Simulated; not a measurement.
In doubt: masses and optical values from hybrid runs of this build are listed as unsure (in some of the runs), which bears on the screening that GW takes from such a start.

K2LiScI6 (double perovskite (elpasolite)) (Fm-3m), computed twice by G0W0.

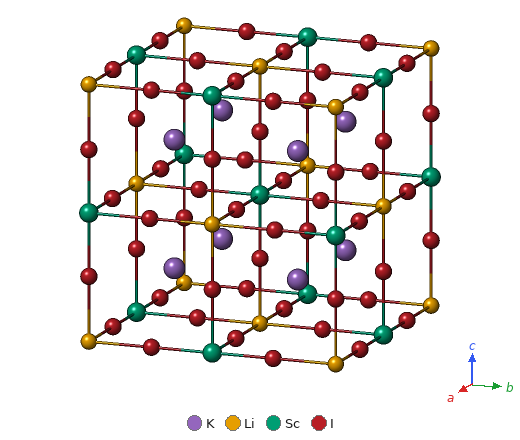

The structure (potassium purple, lithium orange, scandium teal, iodine red). Some periodic images of atoms are drawn too.

The structure was built from a prototype and need not be the compound's stable phase.

The structure is cubic, space group Fm-3m (No. 225). Conventional cell: a = 11.711 Å, b = 11.711 Å, c = 11.711 Å, α = 90.00°, β = 90.00°, γ = 90.00°. Nearest to K lie 12 I at 4.14 Å. Nearest to Li lie 6 I at 2.97 Å. Nearest to Sc lie 6 I at 2.89 Å. I has 1 Sc at 2.89 Å and 1 Li at 2.97 Å and 4 K at 4.14 Å nearest. It derives from I6K2Li1Sc1. Farther neighbours and most contacts between anions are not listed.

```cif
data_structure
_symmetry_space_group_name_H-M 'P 1'
_symmetry_Int_Tables_number 1
_cell_length_a 8.2808
_cell_length_b 8.2808
_cell_length_c 8.2808
_cell_angle_alpha 60.000
_cell_angle_beta 60.000
_cell_angle_gamma 60.000
_cell_volume 401.51
loop_
_atom_site_label
_atom_site_type_symbol
_atom_site_fract_x
_atom_site_fract_y
_atom_site_fract_z
_atom_site_occupancy
K1 K 0.25000 0.25000 0.25000 1
K2 K 0.75000 0.75000 0.75000 1
Li3 Li 0.00000 0.00000 0.00000 1
Sc4 Sc 0.50000 0.50000 0.50000 1
I5 I 0.25338 0.74662 0.74662 1
I6 I 0.25338 0.74662 0.25338 1
I7 I 0.74662 0.25338 0.74662 1
I8 I 0.74662 0.25338 0.25338 1
I9 I 0.74662 0.74662 0.25338 1
I10 I 0.25338 0.25338 0.74662 1
```

The structure was relaxed with PBE. The structure type comes from a generator and need not be one that this composition takes. The runs that relaxed it are not among those shown. Spin-orbit coupling is left out unless a run names it. PAW set soft_2, made with PBE.

The first (start PBE, 2×2×2 mesh, 1198 empty bands, screening to 120 eV; 8 threads of Arm Neoverse V2, shared host) gave, on its mesh: starting gap 2.04 eV, G0W0 gap 4.20 eV, RPA ε∞ (mean) 4.29, 3.7 min.

The second gave: starting gap 3.19 eV, G0W0 gap 4.57 eV, RPA ε∞ (mean) 3.37, 14 min.

Q: What was changed in the input? Choose among start, files, mesh, bands and cutoff, frequency model or another key.

Changed: start from PBE to HSE06. A jump of this size in the start, with ε∞ moving the other way, marks another functional. Other changes could give like numbers; this is the one that was made.

Limits: not at the basis limit; no spin-orbit coupling; coarse k mesh.

[Paths, hosts, dates, memory and timing lines, banners, echoed tables and standing remarks are left out of the program output.]

[Logs are printed without paths, hosts, clocks, repeated set-up lines and the standing remarks that a program may print on its own settings, such as how far it seeks lower states.]

[Runs of the session that timed out or met a known fault of the program may be left out.]

[Cells called generated may have been cut or substituted from an entry of the Crystallography Open Database or the Materials Project.]

[Hosts, paths, dates, database ids (printed as entryN), source tags and the programs' standing remarks are cut or masked in the printed files.]
